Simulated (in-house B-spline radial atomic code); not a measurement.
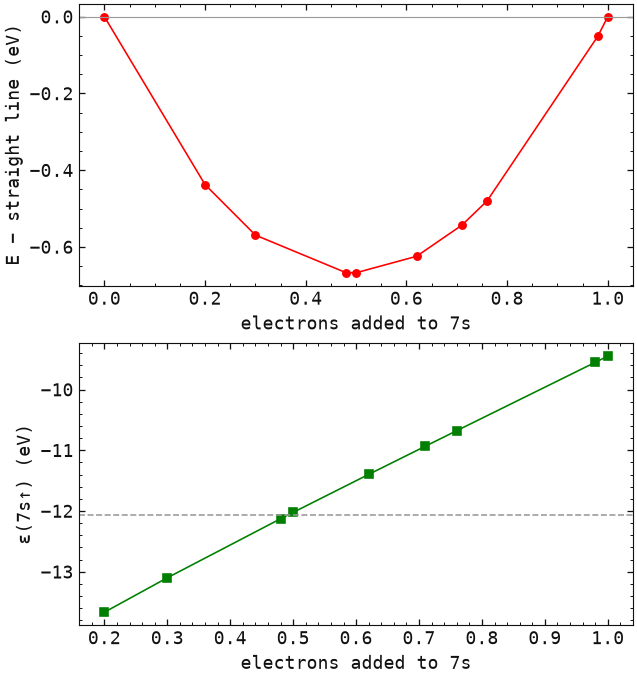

Computed with an in-house B-spline radial code: scalar-relativistic (spin-free one-electron X2C) revTPSS, spin-polarised, spherical fractional occupations, Fermi nucleus, basis-set limit. The occupation of the 7s shell is varied from Bk²⁺ ([Rn] 5f9 (high spin)) to Bk⁺ ([Rn] 5f9 7s1 (high spin)), with spherical fractional occupations. The plot shows the total energy less the straight line between the end points, and the eigenvalue of 7s↑ (the dashed line is minus the energy to take the whole electron out).

### Describe the curve.

The curve is convex (below the straight line), with the largest deviation among the points computed, −0.67 eV, at 0.5. The end points differ by 12.1 eV, the energy to take the electron out. The eigenvalue, which is the slope of the energy (Janak's theorem), moves from −13.7 eV at 0.2 to −9.45 eV at 1; for a straight line it would stay constant, and a parabola would sag by an eighth of this change, scaled to a whole electron, 0.66 eV. Convexity is the delocalisation error: fractional charges are too low in energy.

Cost: 10 timed runs behind this took 0.49 to 0.51 s of wall time each (median 0.5 s), on one thread (processor not recorded).
